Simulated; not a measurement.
## W$_{16}$Si: geometry relaxation (part 3 of 3)

W$_{16}$Si (defect cell, 17 atoms in the cell); DFT PBE, scalar-relativistic, plane waves, PAW, PAW set soft_1, no spin polarisation; cutoff 420 eV, 2×2×2 k-mesh, Fermi–Dirac smearing of 0.05 eV. It belongs to a series of runs on one base structure; here: start relaxed.

Geometry of the input (Å; fractional positions):
```
6.3200  0.0000  0.0000
0.0000  6.3200  0.0000
0.0000  0.0000  6.3200
W  0.0000  0.0000  0.0000
W  0.5000  0.0000  0.0000
W  0.0000  0.5000  0.0000
W  0.0000  0.0000  0.5000
W  0.2500  0.2500  0.2500
W  0.5000  0.5000  0.0000
W  0.5000  0.0000  0.5000
W  0.7500  0.2500  0.2500
W  0.0000  0.5000  0.5000
W  0.2500  0.7500  0.2500
W  0.2500  0.2500  0.7500
W  0.5000  0.5000  0.5000
W  0.7500  0.7500  0.2500
W  0.7500  0.2500  0.7500
W  0.2500  0.7500  0.7500
W  0.7500  0.7500  0.7500
Si 0.7504  0.0011  0.1182
```

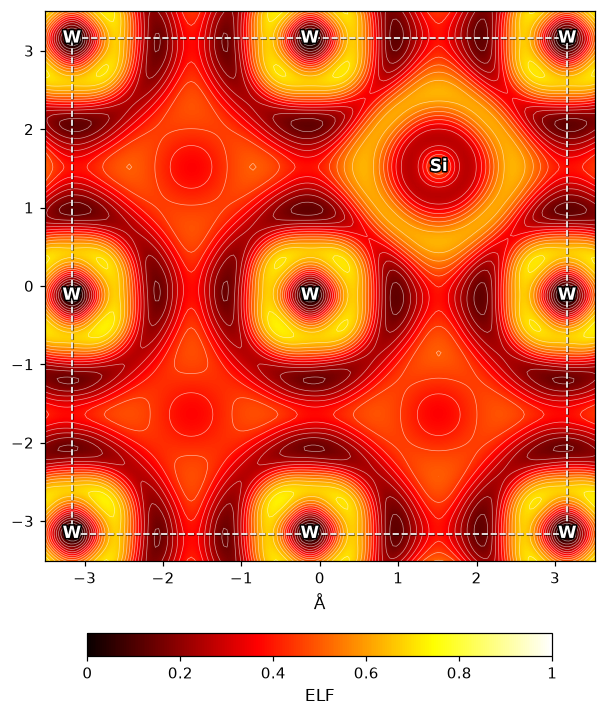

**Figure 1.** Electron localisation function on the (100) plane of the calculation cell. Si–W (2.32 Å): the ELF is about 0.40 at the midpoint. The strong features right at W lie inside the PAW spheres (semicore, d or f shells) and say nothing about bonding.

Summary:

| quantity | value |
| --- | --- |
| outcome | converged |
| electrons treated | 228 |
| free energy | −166801.4832 eV |
| Fermi energy | 23.104 eV |
| final volume | 252.44 Å³ |
| largest force (length of the vector) at the end | 0.070 eV/Å |
| wall time | 70 s (CPU time 2.3 min) |
| peak memory | 0.78 GiB |

The input asks for low accuracy. Spin–orbit coupling is left out, which matters for W. The k-point mesh may be coarse for a cell of this size, so the results may not be converged.

Hardware: 2 threads of Arm Neoverse V1. The host was shared, and the program was a development build.
